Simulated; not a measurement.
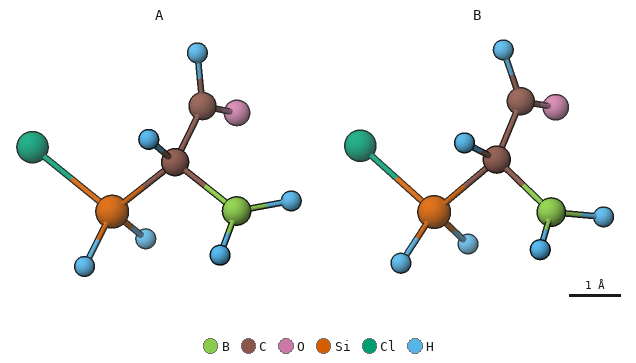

Two geometries of C₂H₆BClOSi (coarse preliminary run), drawn at one scale. One is the start of a relaxation, the other its converged end. A ball-and-stick model, seen at a tilt.

The calculation used RKS PBE-D4/def2-SVP. (force threshold 0.03 eV/Å; at most 200 steps)

Which geometry has the lower energy?

Answer. Structure B is the relaxed one. The start comes from a force field. The energy falls by 0.462 eV in 10 geometry steps. Largest force component: 3.1 eV/Å at the start, 0.025 eV/Å at the end. An H atom moves most after the best rigid fit: 0.50 Å. Largest moves by element: H 0.50 Å, Cl 0.21 Å, O 0.14 Å, C 0.11 Å, Si 0.09 Å, B 0.08 Å. Near-neighbour distances that change, for instance: B–C 1.639 → 1.556 Å, B–H 1.139 → 1.213 Å, B–H 1.160 → 1.217 Å, C–O 1.270 → 1.214 Å. Among the angles between lasting bonds that change: Si–C–H 109.7° → 101.7°, B–C–Si 110.8° → 103.3°, O–C–H 114.8° → 121.4°. Among other motions, groups turn about B–C by about 25°. The run took 22 s on 4 threads of Arm Neoverse V1, on a shared host.
